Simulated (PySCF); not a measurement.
C$_{6}$H$_{18}$OSi$_{2}$ (hexamethyldisiloxane)

Input file:

```
{"job": {"xc": "KT3", "basis": "6-31G*", "kind": "nmr", "pop": true}, "charge": 0, "multiplicity": 1}
C      2.582835     0.674072    -1.435530
Si     1.583675     0.263385     0.131679
C      2.195688    -1.351094     0.937089
C      1.634470     1.699035     1.383280
O      0.041527     0.049514    -0.359640
Si    -1.563529    -0.239493    -0.291746
C     -1.847032    -1.948280     0.501129
C     -2.189513    -0.198309    -2.088868
C     -2.384722     1.124017     0.754813
H      3.631544     0.833426    -1.205819
H      2.522659    -0.131029    -2.161279
H      2.209836     1.573387    -1.915670
H      3.235564    -1.279806     1.239884
H      2.109971    -2.186334     0.248572
H      1.612178    -1.596423     1.819442
H      1.063526     1.463296     2.276443
H      2.649600     1.926210     1.693051
H      1.210606     2.602829     0.956180
H     -2.898996    -2.215126     0.510929
H     -1.493209    -1.968982     1.527571
H     -1.315666    -2.724108    -0.041554
H     -1.999623     0.765855    -2.550243
H     -1.697606    -0.952108    -2.695701
H     -3.258135    -0.382040    -2.137086
H     -2.177836     2.108150     0.345448
H     -3.462703     1.003864     0.794020
H     -2.015004     1.112519     1.775766
```

Command:

```sh
OMP_NUM_THREADS=1 python ens_run.py task.json out
```

Geometry: GFN2-xTB.

Method: PySCF 2.14.0, KT3/6-31G*, SCF density, gas phase, non-relativistic.

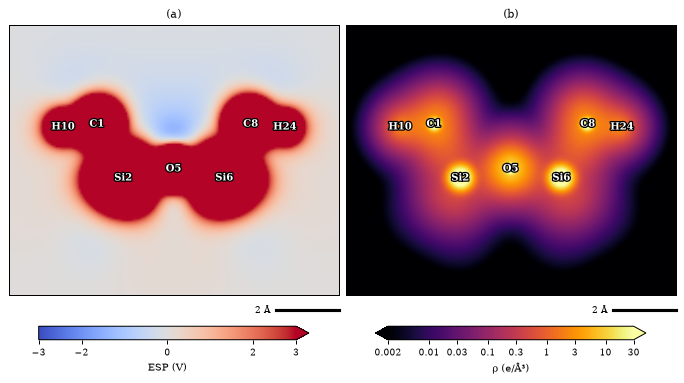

Figure 1. (a) molecular electrostatic potential; (b) electron density on the plane of atoms Si2, O5 and Si6.

> Interpret the plot.

- Atoms in the plane: C, Si, O and H.
- Si–O (1.63 Å): ρ at the midpoint is about 1.1 e/Å³.
- C–Si (1.90 Å): the density is about 0.93 e/Å³ at the midpoint.
- C–H (1.09 Å): ρ is about 1.9 e/Å³ halfway.
- In this plane, outside the dense part of the molecule, the potential is most negative (−1.4 V) near O5.

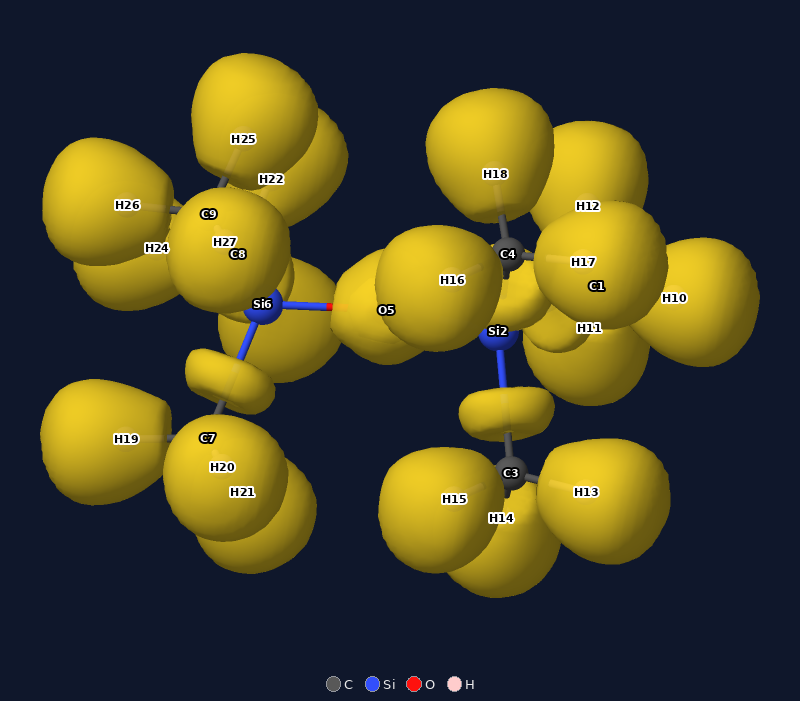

Figure 2. Isosurface of the ELF at 0.8 (yellow), seen at a tilt. Only the valence region is drawn (cores and ρ < 0.01 e/Å³ removed).

> Where are the electrons localised?

At this value the surface marks out six regions between bonded C–Si atoms (shared pairs), 18 regions around hydrogen nuclei and one region wrapped around O (its lone pairs, merged into a ring or cap). Along the contacts the grid gives the following. Si–O (1.63 Å): the ELF peaks at about 0.85 between the atoms: a shared but strongly polarised pair. C–Si (1.90 Å): the ELF peaks at about 0.95 between the atoms; a shared electron pair.

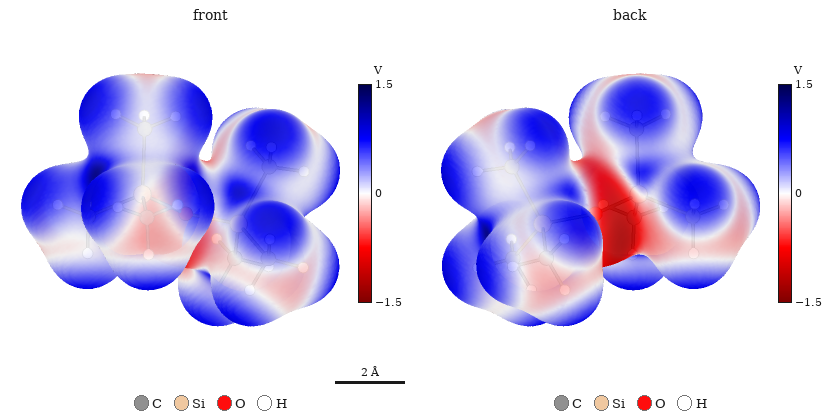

Figure 3. The molecular electrostatic potential painted on the density surface at 0.004 e/bohr³, seen from the front and from behind; red is negative and blue positive.

> Describe the electrostatic potential map.

The most negative region (about −1.1 V) lies over O5, the most positive (about +1.1 V) over Si2 and Si6. O5 is a likely acceptor of a hydrogen bond.

> How polar is the molecule by this calculation?

Its dipole moment is 0.34 D.

The KT3/6-31G* NMR shielding run behind this (27 atoms in its input) took 76 s of wall time on one thread of Arm Neoverse V1, with a peak memory of 0.81 GiB. The host was shared with other jobs, which can slow a run.
